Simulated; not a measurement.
**Molecular dynamics, with input and output: C4H13ClN2Si (part 1 of 2)**

C4H13ClN2Si, computed with RKS B3LYP/STO-3G.

It belongs to a series of runs on one base structure; here: dynamics from the start. Figures and captions count atoms from 1; the log counts them from 0 in places.

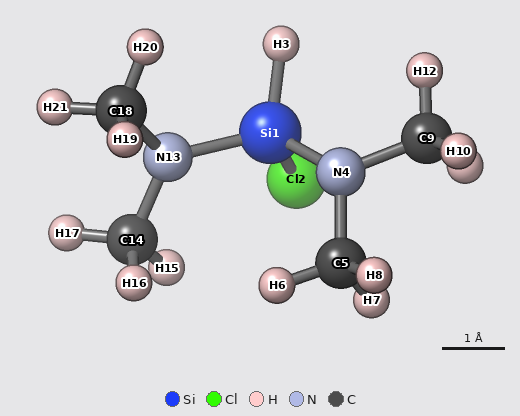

Fig. 1: The input geometry (ball-and-stick view, seen on its broad side; atoms are numbered from 1 in the order of the input). Bond lengths as drawn: Cl–Si 2.14 Å, C–H 1.10 to 1.11 Å, C–N 1.49 to 1.50 Å, H–Si 1.45 Å and N–Si 1.73 to 1.75 Å.

Input:
```yaml
crystal:
  periodic: [false, false, false]
  atoms:
    - { symbol: Si, position_ang: [-0.00336, 0.018105, -0.209959] }
    - { symbol: Cl, position_ang: [0.020599, 0.166985, 1.923792] }
    - { symbol: H, position_ang: [1.353209, 0.11004, -0.702489] }
    - { symbol: "N", position_ang: [-0.876588, 1.36117, -0.913862] }
    - { symbol: C, position_ang: [-2.343924, 1.492703, -0.642961] }
    - { symbol: H, position_ang: [-2.82942, 0.507298, -0.74819] }
    - { symbol: H, position_ang: [-2.568941, 1.886248, 0.371789] }
    - { symbol: H, position_ang: [-2.7954, 2.182097, -1.380526] }
    - { symbol: C, position_ang: [-0.197823, 2.697786, -0.889473] }
    - { symbol: H, position_ang: [-0.665792, 3.363381, -1.638788] }
    - { symbol: H, position_ang: [-0.259236, 3.202905, 0.098504] }
    - { symbol: H, position_ang: [0.868311, 2.57679, -1.150286] }
    - { symbol: "N", position_ang: [-0.654681, -1.547889, -0.557907] }
    - { symbol: C, position_ang: [-1.855118, -2.09082, 0.13145] }
    - { symbol: H, position_ang: [-1.927086, -1.648996, 1.141259] }
    - { symbol: H, position_ang: [-2.803387, -1.887458, -0.412392] }
    - { symbol: H, position_ang: [-1.764273, -3.189097, 0.240264] }
    - { symbol: C, position_ang: [-0.393679, -2.170865, -1.884322] }
    - { symbol: H, position_ang: [-1.168919, -1.925241, -2.643085] }
    - { symbol: H, position_ang: [0.583148, -1.831912, -2.273394] }
    - { symbol: H, position_ang: [-0.361339, -3.273331, -1.784425] }
basis:
  gaussian: { orbitals: STO-3G }
hamiltonian:
  xc: b3lyp
md:
  timestep: 0.5
  n_steps: 100
  ensemble: nvt_nose_hoover
  temperature: 100.0
  initial_velocities: maxwell_boltzmann
  seed: 94254
  nose_hoover: { tau: 300.0, chain_length: 3 }
```

Run on 1 thread of Arm Neoverse V1, 24 GiB of memory available, shared host.

Command:
```bash
dft run input.yaml --threads 1 --pin off --max-ram 2048MiB --backend cpu --events-out ev --progress --plain --runs-dir out
```

The program's output:
```
Engine: dft, aarch64-unknown-linux-gnu
Functional definition: B3LYP
  parameter a0 = 0.2
  parameter ax = 0.72
  parameter ac = 0.81
  exchange = (1 - a0 - ax)*slater_x + ax*b88_x + a0*exact_x
  correlation = (1 - ac)*vwn_rpa_c + ac*lyp_c
890 factors; integrals over basis functions are off by at most 1.4e-5 eV
mean field evaluation 1: about -27421.7202 eV, gradient 2.9e1 eV
mean field evaluation 2: about -27422.3311 eV, gradient 2.7e1 eV
mean field evaluation 4: about -27424.6283 eV, gradient 7.4e-1 eV
mean field evaluation 8: about -27424.5290 eV, gradient 6.8e-3 eV
mean field -27424.52895969 eV, -1007.8328502553 hartree, gradient 7.4e-5 eV, S^2 0.000000; 0 other end points of the search recorded, 0 dependent functions left out
the calculation of the forces begins
reference -27424.52922638 eV, -1007.8328600560 hartree; 41, 41 occupied and 20, 20 virtual orbitals, 890 factors
md step     0: t =     0.00 fs  T =   100.0 K  F+E_penalty+E_count = -27424.52895969 eV  E_kin = 0.245594 eV  conserved = -27424.28336569 eV  (21 SCF iters)
these checks for a lower state are left out or cut short: starts, cluster_reference, orbital_swaps, neighbouring_geometries, increment
890 factors; integrals over basis functions are off by at most 1.4e-5 eV
mean field evaluation 16: about -27424.5219 eV, gradient 6.5e-4 eV
mean field -27424.52190062 eV, -1007.8325908393 hartree, gradient 1.3e-5 eV, S^2 0.000000; 0 other end points of the search recorded, 0 dependent functions left out
the calculation of the forces begins
reference -27424.52216730 eV, -1007.8326006393 hartree; 41, 41 occupied and 20, 20 virtual orbitals, 890 factors
md step     1: t =     0.50 fs  T =    97.2 K  F+E_penalty+E_count = -27424.52190062 eV  E_kin = 0.238669 eV  conserved = -27424.28323139 eV  (20 SCF iters)
[... from here on the SCF iterations and repeated set-up lines of each step are left out, up to the last step ...]
md step     2: t =     1.00 fs  T =    89.6 K  F+E_penalty+E_count = -27424.50290020 eV  E_kin = 0.219995 eV  conserved = -27424.28290476 eV  (20 SCF iters)
md step     3: t =     1.50 fs  T =    79.2 K  F+E_penalty+E_count = -27424.47703402 eV  E_kin = 0.194530 eV  conserved = -27424.28250429 eV  (20 SCF iters)
md step     4: t =     2.00 fs  T =    68.6 K  F+E_penalty+E_count = -27424.45055413 eV  E_kin = 0.168388 eV  conserved = -27424.28216716 eV  (20 SCF iters)
md step     5: t =     2.50 fs  T =    59.8 K  F+E_penalty+E_count = -27424.42874324 eV  E_kin = 0.146746 eV  conserved = -27424.28199841 eV  (20 SCF iters)
md step     6: t =     3.00 fs  T =    53.8 K  F+E_penalty+E_count = -27424.41426614 eV  E_kin = 0.132233 eV  conserved = -27424.28203476 eV  (20 SCF iters)
md step     7: t =     3.50 fs  T =    50.6 K  F+E_penalty+E_count = -27424.40658437 eV  E_kin = 0.124351 eV  conserved = -27424.28223601 eV  (20 SCF iters)
md step     8: t =     4.00 fs  T =    48.9 K  F+E_penalty+E_count = -27424.40257875 eV  E_kin = 0.120079 eV  conserved = -27424.28250394 eV  (20 SCF iters)
md step     9: t =     4.50 fs  T =    47.0 K  F+E_penalty+E_count = -27424.39808447 eV  E_kin = 0.115370 eV  conserved = -27424.28272097 eV  (20 SCF iters)
md step    10: t =     5.00 fs  T =    43.6 K  F+E_penalty+E_count = -27424.38974609 eV  E_kin = 0.106964 eV  conserved = -27424.28278958 eV  (19 SCF iters)
md step    11: t =     5.50 fs  T =    38.2 K  F+E_penalty+E_count = -27424.37654066 eV  E_kin = 0.093882 eV  conserved = -27424.28266837 eV  (19 SCF iters)
md step    12: t =     6.00 fs  T =    31.8 K  F+E_penalty+E_count = -27424.36041693 eV  E_kin = 0.078039 eV  conserved = -27424.28239034 eV  (20 SCF iters)
md step    13: t =     6.50 fs  T =    25.9 K  F+E_penalty+E_count = -27424.34575686 eV  E_kin = 0.063714 eV  conserved = -27424.28205667 eV  (20 SCF iters)
md step    14: t =     7.00 fs  T =    22.8 K  F+E_penalty+E_count = -27424.33775641 eV  E_kin = 0.055963 eV  conserved = -27424.28180950 eV  (20 SCF iters)
md step    15: t =     7.50 fs  T =    23.8 K  F+E_penalty+E_count = -27424.34024983 eV  E_kin = 0.058503 eV  conserved = -27424.28176496 eV  (20 SCF iters)
md step    16: t =     8.00 fs  T =    29.3 K  F+E_penalty+E_count = -27424.35390924 eV  E_kin = 0.071969 eV  conserved = -27424.28196020 eV  (19 SCF iters)
md step    17: t =     8.50 fs  T =    38.0 K  F+E_penalty+E_count = -27424.37567513 eV  E_kin = 0.093369 eV  conserved = -27424.28233032 eV  (19 SCF iters)
md step    18: t =     9.00 fs  T =    47.7 K  F+E_penalty+E_count = -27424.39977045 eV  E_kin = 0.117065 eV  conserved = -27424.28273456 eV  (19 SCF iters)
md step    19: t =     9.50 fs  T =    55.7 K  F+E_penalty+E_count = -27424.41987811 eV  E_kin = 0.136893 eV  conserved = -27424.28302064 eV  (20 SCF iters)
md step    20: t =    10.00 fs  T =    60.4 K  F+E_penalty+E_count = -27424.43149818 eV  E_kin = 0.148450 eV  conserved = -27424.28309143 eV  (20 SCF iters)
md step    21: t =    10.50 fs  T =    61.3 K  F+E_penalty+E_count = -27424.43347001 eV  E_kin = 0.150581 eV  conserved = -27424.28293981 eV  (23 SCF iters)
md step    22: t =    11.00 fs  T =    59.3 K  F+E_penalty+E_count = -27424.42810073 eV  E_kin = 0.145517 eV  conserved = -27424.28264363 eV  (20 SCF iters)
md step    23: t =    11.50 fs  T =    56.1 K  F+E_penalty+E_count = -27424.41996865 eV  E_kin = 0.137708 eV  conserved = -27424.28232874 eV  (20 SCF iters)
md step    24: t =    12.00 fs  T =    53.7 K  F+E_penalty+E_count = -27424.41397711 eV  E_kin = 0.131938 eV  conserved = -27424.28211562 eV  (20 SCF iters)
md step    25: t =    12.50 fs  T =    53.5 K  F+E_penalty+E_count = -27424.41346657 eV  E_kin = 0.131476 eV  conserved = -27424.28207584 eV  (20 SCF iters)
md step    26: t =    13.00 fs  T =    55.8 K  F+E_penalty+E_count = -27424.41908261 eV  E_kin = 0.136966 eV  conserved = -27424.28221020 eV  (21 SCF iters)
md step    27: t =    13.50 fs  T =    59.6 K  F+E_penalty+E_count = -27424.42874825 eV  E_kin = 0.146397 eV  conserved = -27424.28245539 eV  (20 SCF iters)
md step    28: t =    14.00 fs  T =    63.5 K  F+E_penalty+E_count = -27424.43864530 eV  E_kin = 0.156047 eV  conserved = -27424.28271280 eV  (20 SCF iters)
md step    29: t =    14.50 fs  T =    66.0 K  F+E_penalty+E_count = -27424.44476469 eV  E_kin = 0.162007 eV  conserved = -27424.28288383 eV  (21 SCF iters)
md step    30: t =    15.00 fs  T =    65.8 K  F+E_penalty+E_count = -27424.44445621 eV  E_kin = 0.161692 eV  conserved = -27424.28290312 eV  (21 SCF iters)
md step    31: t =    15.50 fs  T =    63.1 K  F+E_penalty+E_count = -27424.43745815 eV  E_kin = 0.154849 eV  conserved = -27424.28275940 eV  (21 SCF iters)
md step    32: t =    16.00 fs  T =    58.5 K  F+E_penalty+E_count = -27424.42606624 eV  E_kin = 0.143727 eV  conserved = -27424.28250171 eV  (21 SCF iters)
md step    33: t =    16.50 fs  T =    53.9 K  F+E_penalty+E_count = -27424.41434615 eV  E_kin = 0.132293 eV  conserved = -27424.28222736 eV  (20 SCF iters)
md step    34: t =    17.00 fs  T =    50.8 K  F+E_penalty+E_count = -27424.40659773 eV  E_kin = 0.124733 eV  conserved = -27424.28204899 eV  (19 SCF iters)
md step    35: t =    17.50 fs  T =    50.4 K  F+E_penalty+E_count = -27424.40559879 eV  E_kin = 0.123746 eV  conserved = -27424.28204852 eV  (19 SCF iters)
md step    36: t =    18.00 fs  T =    52.7 K  F+E_penalty+E_count = -27424.41134622 eV  E_kin = 0.129316 eV  conserved = -27424.28223687 eV  (19 SCF iters)
md step    37: t =    18.50 fs  T =    56.4 K  F+E_penalty+E_count = -27424.42090504 eV  E_kin = 0.138582 eV  conserved = -27424.28254197 eV  (19 SCF iters)
md step    38: t =    19.00 fs  T =    59.8 K  F+E_penalty+E_count = -27424.42952836 eV  E_kin = 0.146923 eV  conserved = -27424.28283857 eV  (19 SCF iters)
md step    39: t =    19.50 fs  T =    61.0 K  F+E_penalty+E_count = -27424.43259745 eV  E_kin = 0.149841 eV  conserved = -27424.28300354 eV  (19 SCF iters)
md step    40: t =    20.00 fs  T =    59.0 K  F+E_penalty+E_count = -27424.42752270 eV  E_kin = 0.144813 eV  conserved = -27424.28297196 eV  (19 SCF iters)
md step    41: t =    20.50 fs  T =    53.9 K  F+E_penalty+E_count = -27424.41476028 eV  E_kin = 0.132274 eV  conserved = -27424.28276259 eV  (19 SCF iters)
md step    42: t =    21.00 fs  T =    47.0 K  F+E_penalty+E_count = -27424.39754214 eV  E_kin = 0.115368 eV  conserved = -27424.28246269 eV  (20 SCF iters)
md step    43: t =    21.50 fs  T =    40.2 K  F+E_penalty+E_count = -27424.38052030 eV  E_kin = 0.098632 eV  conserved = -27424.28218858 eV  (19 SCF iters)
md step    44: t =    22.00 fs  T =    35.1 K  F+E_penalty+E_count = -27424.36796441 eV  E_kin = 0.086240 eV  conserved = -27424.28203538 eV  (20 SCF iters)
md step    45: t =    22.50 fs  T =    32.8 K  F+E_penalty+E_count = -27424.36228246 eV  E_kin = 0.080562 eV  conserved = -27424.28204110 eV  (22 SCF iters)
md step    46: t =    23.00 fs  T =    33.2 K  F+E_penalty+E_count = -27424.36340969 eV  E_kin = 0.081559 eV  conserved = -27424.28218041 eV  (19 SCF iters)
md step    47: t =    23.50 fs  T =    35.5 K  F+E_penalty+E_count = -27424.36918340 eV  E_kin = 0.087140 eV  conserved = -27424.28238342 eV  (19 SCF iters)
md step    48: t =    24.00 fs  T =    38.4 K  F+E_penalty+E_count = -27424.37642804 eV  E_kin = 0.094212 eV  conserved = -27424.28256713 eV  (20 SCF iters)
md step    49: t =    24.50 fs  T =    40.7 K  F+E_penalty+E_count = -27424.38226588 eV  E_kin = 0.099965 eV  conserved = -27424.28266442 eV  (20 SCF iters)
md step    50: t =    25.00 fs  T =    41.9 K  F+E_penalty+E_count = -27424.38517992 eV  E_kin = 0.102913 eV  conserved = -27424.28264427 eV  (20 SCF iters)
md step    51: t =    25.50 fs  T =    42.1 K  F+E_penalty+E_count = -27424.38550088 eV  E_kin = 0.103371 eV  conserved = -27424.28252063 eV  (20 SCF iters)
md step    52: t =    26.00 fs  T =    42.0 K  F+E_penalty+E_count = -27424.38518610 eV  E_kin = 0.103245 eV  conserved = -27424.28234685 eV  (20 SCF iters)
md step    53: t =    26.50 fs  T =    42.8 K  F+E_penalty+E_count = -27424.38697209 eV  E_kin = 0.105194 eV  conserved = -27424.28219859 eV  (20 SCF iters)
md step    54: t =    27.00 fs  T =    45.4 K  F+E_penalty+E_count = -27424.39317788 eV  E_kin = 0.111466 eV  conserved = -27424.28214782 eV  (20 SCF iters)
md step    55: t =    27.50 fs  T =    50.0 K  F+E_penalty+E_count = -27424.40458439 eV  E_kin = 0.122805 eV  conserved = -27424.28223263 eV  (20 SCF iters)
md step    56: t =    28.00 fs  T =    56.1 K  F+E_penalty+E_count = -27424.41985124 eV  E_kin = 0.137887 eV  conserved = -27424.28243733 eV  (20 SCF iters)
md step    57: t =    28.50 fs  T =    62.5 K  F+E_penalty+E_count = -27424.43577528 eV  E_kin = 0.153579 eV  conserved = -27424.28269162 eV  (20 SCF iters)
md step    58: t =    29.00 fs  T =    67.6 K  F+E_penalty+E_count = -27424.44837379 eV  E_kin = 0.165992 eV  conserved = -27424.28290172 eV  (20 SCF iters)
md step    59: t =    29.50 fs  T =    70.0 K  F+E_penalty+E_count = -27424.45435877 eV  E_kin = 0.171918 eV  conserved = -27424.28298730 eV  (21 SCF iters)
md step    60: t =    30.00 fs  T =    69.2 K  F+E_penalty+E_count = -27424.45236890 eV  E_kin = 0.170020 eV  conserved = -27424.28292253 eV  (21 SCF iters)
md step    61: t =    30.50 fs  T =    65.7 K  F+E_penalty+E_count = -27424.44338090 eV  E_kin = 0.161239 eV  conserved = -27424.28274196 eV  (19 SCF iters)
md step    62: t =    31.00 fs  T =    60.4 K  F+E_penalty+E_count = -27424.43016025 eV  E_kin = 0.148260 eV  conserved = -27424.28252609 eV  (20 SCF iters)
md step    63: t =    31.50 fs  T =    54.7 K  F+E_penalty+E_count = -27424.41604552 eV  E_kin = 0.134336 eV  conserved = -27424.28235803 eV  (20 SCF iters)
md step    64: t =    32.00 fs  T =    49.7 K  F+E_penalty+E_count = -27424.40367353 eV  E_kin = 0.122059 eV  conserved = -27424.28228500 eV  (19 SCF iters)
md step    65: t =    32.50 fs  T =    45.8 K  F+E_penalty+E_count = -27424.39420227 eV  E_kin = 0.112582 eV  conserved = -27424.28231070 eV  (20 SCF iters)
md step    66: t =    33.00 fs  T =    43.0 K  F+E_penalty+E_count = -27424.38725456 eV  E_kin = 0.105567 eV  conserved = -27424.28239676 eV  (20 SCF iters)
md step    67: t =    33.50 fs  T =    40.6 K  F+E_penalty+E_count = -27424.38150099 eV  E_kin = 0.099741 eV  conserved = -27424.28248742 eV  (20 SCF iters)
md step    68: t =    34.00 fs  T =    38.2 K  F+E_penalty+E_count = -27424.37553374 eV  E_kin = 0.093746 eV  conserved = -27424.28253196 eV  (22 SCF iters)
md step    69: t =    34.50 fs  T =    35.4 K  F+E_penalty+E_count = -27424.36865709 eV  E_kin = 0.086913 eV  conserved = -27424.28250508 eV  (20 SCF iters)
md step    70: t =    35.00 fs  T =    32.4 K  F+E_penalty+E_count = -27424.36129723 eV  E_kin = 0.079661 eV  conserved = -27424.28241257 eV  (19 SCF iters)
md step    71: t =    35.50 fs  T =    29.9 K  F+E_penalty+E_count = -27424.35491542 eV  E_kin = 0.073419 eV  conserved = -27424.28228813 eV  (20 SCF iters)
md step    72: t =    36.00 fs  T =    28.5 K  F+E_penalty+E_count = -27424.35147977 eV  E_kin = 0.070105 eV  conserved = -27424.28217991 eV  (20 SCF iters)
md step    73: t =    36.50 fs  T =    29.1 K  F+E_penalty+E_count = -27424.35270603 eV  E_kin = 0.071393 eV  conserved = -27424.28213259 eV  (21 SCF iters)
md step    74: t =    37.00 fs  T =    31.8 K  F+E_penalty+E_count = -27424.35935258 eV  E_kin = 0.078016 eV  conserved = -27424.28217088 eV  (20 SCF iters)
md step    75: t =    37.50 fs  T =    36.4 K  F+E_penalty+E_count = -27424.37083055 eV  E_kin = 0.089393 eV  conserved = -27424.28228940 eV  (19 SCF iters)
md step    76: t =    38.00 fs  T =    42.2 K  F+E_penalty+E_count = -27424.38528375 eV  E_kin = 0.103701 eV  conserved = -27424.28245500 eV  (19 SCF iters)
md step    77: t =    38.50 fs  T =    48.2 K  F+E_penalty+E_count = -27424.40012694 eV  E_kin = 0.118409 eV  conserved = -27424.28261412 eV  (19 SCF iters)
md step    78: t =    39.00 fs  T =    53.4 K  F+E_penalty+E_count = -27424.41288050 eV  E_kin = 0.131089 eV  conserved = -27424.28271409 eV  (19 SCF iters)
md step    79: t =    39.50 fs  T =    57.1 K  F+E_penalty+E_count = -27424.42197829 eV  E_kin = 0.140203 eV  conserved = -27424.28272744 eV  (19 SCF iters)
md step    80: t =    40.00 fs  T =    59.2 K  F+E_penalty+E_count = -27424.42718796 eV  E_kin = 0.145506 eV  conserved = -27424.28266551 eV  (20 SCF iters)
md step    81: t =    40.50 fs  T =    60.2 K  F+E_penalty+E_count = -27424.42943440 eV  E_kin = 0.147878 eV  conserved = -27424.28257290 eV  (20 SCF iters)
md step    82: t =    41.00 fs  T =    60.5 K  F+E_penalty+E_count = -27424.43011996 eV  E_kin = 0.148668 eV  conserved = -27424.28250230 eV  (20 SCF iters)
md step    83: t =    41.50 fs  T =    60.6 K  F+E_penalty+E_count = -27424.43031569 eV  E_kin = 0.148913 eV  conserved = -27424.28248698 eV  (20 SCF iters)
md step    84: t =    42.00 fs  T =    60.6 K  F+E_penalty+E_count = -27424.43024578 eV  E_kin = 0.148838 eV  conserved = -27424.28252662 eV  (20 SCF iters)
md step    85: t =    42.50 fs  T =    60.2 K  F+E_penalty+E_count = -27424.42928847 eV  E_kin = 0.147850 eV  conserved = -27424.28259140 eV  (20 SCF iters)
md step    86: t =    43.00 fs  T =    59.0 K  F+E_penalty+E_count = -27424.42642933 eV  E_kin = 0.144976 eV  conserved = -27424.28264016 eV  (20 SCF iters)
md step    87: t =    43.50 fs  T =    56.8 K  F+E_penalty+E_count = -27424.42089897 eV  E_kin = 0.139480 eV  conserved = -27424.28263967 eV  (21 SCF iters)
md step    88: t =    44.00 fs  T =    53.5 K  F+E_penalty+E_count = -27424.41269394 eV  E_kin = 0.131369 eV  conserved = -27424.28257828 eV  (20 SCF iters)
md step    89: t =    44.50 fs  T =    49.5 K  F+E_penalty+E_count = -27424.40276475 eV  E_kin = 0.121579 eV  conserved = -27424.28246992 eV  (20 SCF iters)
md step    90: t =    45.00 fs  T =    45.5 K  F+E_penalty+E_count = -27424.39279998 eV  E_kin = 0.111763 eV  conserved = -27424.28234936 eV  (20 SCF iters)
md step    91: t =    45.50 fs  T =    42.3 K  F+E_penalty+E_count = -27424.38468464 eV  E_kin = 0.103765 eV  conserved = -27424.28225894 eV  (22 SCF iters)
md step    92: t =    46.00 fs  T =    40.3 K  F+E_penalty+E_count = -27424.37983999 eV  E_kin = 0.098973 eV  conserved = -27424.28223157 eV  (20 SCF iters)
md step    93: t =    46.50 fs  T =    39.8 K  F+E_penalty+E_count = -27424.37871068 eV  E_kin = 0.097824 eV  conserved = -27424.28227655 eV  (20 SCF iters)
md step    94: t =    47.00 fs  T =    40.6 K  F+E_penalty+E_count = -27424.38061939 eV  E_kin = 0.099660 eV  conserved = -27424.28237480 eV  (20 SCF iters)
md step    95: t =    47.50 fs  T =    41.9 K  F+E_penalty+E_count = -27424.38406271 eV  E_kin = 0.103018 eV  conserved = -27424.28248608 eV  (20 SCF iters)
md step    96: t =    48.00 fs  T =    43.3 K  F+E_penalty+E_count = -27424.38733751 eV  E_kin = 0.106242 eV  conserved = -27424.28256470 eV  (20 SCF iters)
md step    97: t =    48.50 fs  T =    44.0 K  F+E_penalty+E_count = -27424.38924985 eV  E_kin = 0.108170 eV  conserved = -27424.28257822 eV  (19 SCF iters)
md step    98: t =    49.00 fs  T =    44.2 K  F+E_penalty+E_count = -27424.38961206 eV  E_kin = 0.108617 eV  conserved = -27424.28252310 eV  (19 SCF iters)
md step    99: t =    49.50 fs  T =    44.1 K  F+E_penalty+E_count = -27424.38929048 eV  E_kin = 0.108419 eV  conserved = -27424.28242906 eV  (20 SCF iters)
these checks for a lower state are left out or cut short: starts, cluster_reference, orbital_swaps, neighbouring_geometries, increment
890 factors; integrals over basis functions are off by at most 2.2e-5 eV
mean field evaluation 672: about -27424.3897 eV, gradient 2.0e-5 eV
mean field -27424.38973807 eV, -1007.8277339550 hartree, gradient 2.0e-5 eV, S^2 0.000000; 0 other end points of the search recorded, 0 dependent functions left out
the calculation of the forces begins
reference -27424.39000558 eV, -1007.8277437859 hartree; 41, 41 occupied and 20, 20 virtual orbitals, 890 factors
890 factors; integrals over basis functions are off by at most 2.2e-5 eV
mean field -27424.38973807 eV, -1007.8277339550 hartree, gradient 2.0e-5 eV, S^2 0.000000; 1 other end points of the search recorded, 0 dependent functions left out
the calculation of the forces begins
reference -27424.39000558 eV, -1007.8277437859 hartree; 41, 41 occupied and 20, 20 virtual orbitals, 890 factors
md step   100: t =    50.00 fs  T =    44.4 K  F+E_penalty+E_count = -27424.38973807 eV  E_kin = 0.108978 eV  conserved = -27424.28234787 eV  (22 SCF iters)
```

The B3LYP/STO-3G dynamics run behind this (21 atoms in its input) took 12 min of wall time on one thread of Arm Neoverse V1. The machine was shared with other jobs. The program was a development build.
